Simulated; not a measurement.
## Electronic structure of C₁₀H₁₀F₄GeN₂ in real space

Input file:

```
crystal:
  periodic: [false, false, false]
  atoms:
    - {symbol: Ge, position_ang: [0.001993, -0.007803, -0.000008]}
    - {symbol: N, position_ang: [-0.010846, -0.008625, 2.055221]}
    - {symbol: C, position_ang: [0.854883, 0.778869, 2.719158]}
    - {symbol: C, position_ang: [0.870708, 0.808902, 4.117069]}
    - {symbol: C, position_ang: [-0.035491, 0.000639, 4.820712]}
    - {symbol: C, position_ang: [-0.928665, -0.812806, 4.106454]}
    - {symbol: C, position_ang: [-0.887991, -0.792080, 2.708857]}
    - {symbol: H, position_ang: [1.526041, 1.378089, 2.086695]}
    - {symbol: H, position_ang: [1.585412, 1.459018, 4.641562]}
    - {symbol: H, position_ang: [-0.045841, 0.004881, 5.921613]}
    - {symbol: H, position_ang: [-1.652744, -1.459271, 4.622537]}
    - {symbol: H, position_ang: [-1.548427, -1.394981, 2.068622]}
    - {symbol: N, position_ang: [0.013389, -0.001758, -2.055220]}
    - {symbol: C, position_ang: [-0.762418, 0.878009, -2.714507]}
    - {symbol: C, position_ang: [-0.777939, 0.914250, -4.112251]}
    - {symbol: C, position_ang: [0.031965, 0.013281, -4.820708]}
    - {symbol: C, position_ang: [0.832199, -0.895526, -4.111272]}
    - {symbol: C, position_ang: [0.797939, -0.874409, -2.713488]}
    - {symbol: H, position_ang: [-1.362670, 1.544707, -2.078331]}
    - {symbol: H, position_ang: [-1.418502, 1.640265, -4.632952]}
    - {symbol: H, position_ang: [0.040040, 0.019833, -5.921619]}
    - {symbol: H, position_ang: [1.479759, -1.615865, -4.631197]}
    - {symbol: H, position_ang: [1.389917, -1.548134, -2.076900]}
    - {symbol: F, position_ang: [1.802679, -0.112022, 0.009422]}
    - {symbol: F, position_ang: [-1.798977, 0.097356, -0.009812]}
    - {symbol: F, position_ang: [0.106478, 1.793671, 0.003767]}
    - {symbol: F, position_ang: [-0.102882, -1.808492, -0.003416]}
basis:
  gaussian: {orbitals: def2-TZVP, fitting: {mean_field: def2-universal-jkfit}, initial_orbitals: start.molden}
hamiltonian: {xc: pbe0, dispersion: d4}
scf: {omitted_lower_state_checks: [starts]}
output: {orbitals: {seedname: orbitals}}
```

Launched as:

```sh
dft run in.yaml --threads 2 --pin off --events-out ev --progress --plain --max-ram 22528MiB --backend cuda --devices 0, --max-vram 18GiB
```

Geometry: PBE-D4/def2-SVP.

Computed with RKS PBE0-D4/def2-TZVP.

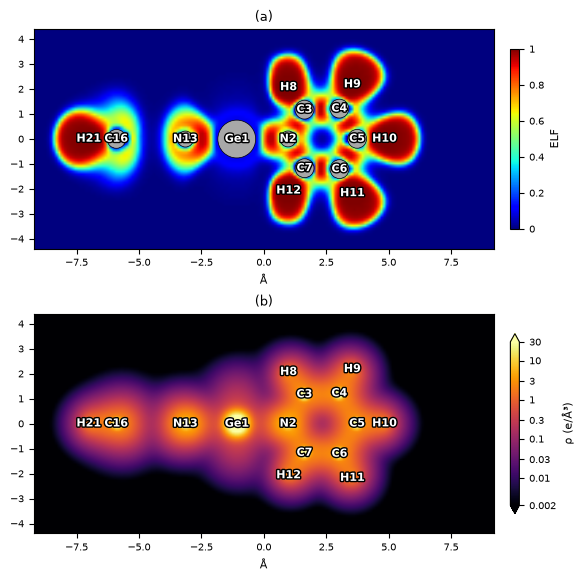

Figure 1. (a) ELF; (b) total electron density on the plane of atoms N2, C7 and H12. Grey discs cover the atomic cores in the ELF map.

Interpret the plot.

Answer. The plane passes through Ge, N, C and H nuclei.
C–N (1.35 Å): the density is about 2.4 e/Å³ at the midpoint; the ELF peaks at about 0.90 between the atoms (a covalent bond).
C–C (1.40 Å): ρ at the midpoint is about 2.1 e/Å³; the ELF peaks at about 0.95 between the atoms; localised, covalent bonding.
Ge–N (2.06 Å): ρ is about 0.63 e/Å³ halfway; the ELF peaks at about 0.95 in the valence shell of N, 0.7 Å from its nucleus, and is about 0.55 at the midpoint.
C–H (1.10 Å): the density is about 2.1 e/Å³ at the midpoint; the ELF climbs to about 1 towards the hydrogen, as it does in any bond to H; a covalent bond by its length.

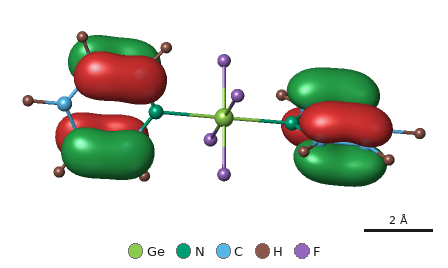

Figure 2. The HOMO−1 at ±0.1 Å⁻³ᐟ² (green and red are the two phases), seen at a tilt.

What is the character of this orbital?

Answer. By Hirshfeld shares it lies mainly on C14 (about 10 %), C3 (about 10 %), C7 (about 10 %), C18 (about 10 %), C4 (about 10 %), C6 (about 10 %), C17 (about 10 %) and C15 (about 10 %). Its energy is −8.26 eV.

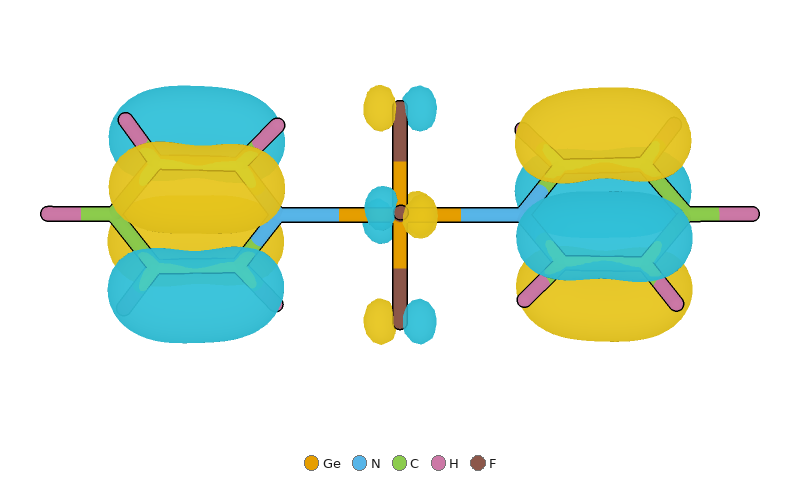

Figure 3. The HOMO at ±0.08 Å⁻³ᐟ² (yellow and cyan are the two phases), seen across its widest extent.

Where does this orbital lie, and at what energy?

Answer. It lies mainly on C4 (about 10 %), C6 (about 10 %), C17 (about 10 %), C15 (about 10 %), C14 (about 10 %), C3 (about 10 %), C7 (about 10 %) and C18 (about 10 %). Its energy is −8.20 eV.

The PBE0-D4/def2-TZVP single point behind this (27 atoms in its input) took 2.5 s on one NVIDIA H100 GPU, with 2 threads of AMD EPYC 7R13. The host and GPU were shared, so the time is rough. The program was a development build.
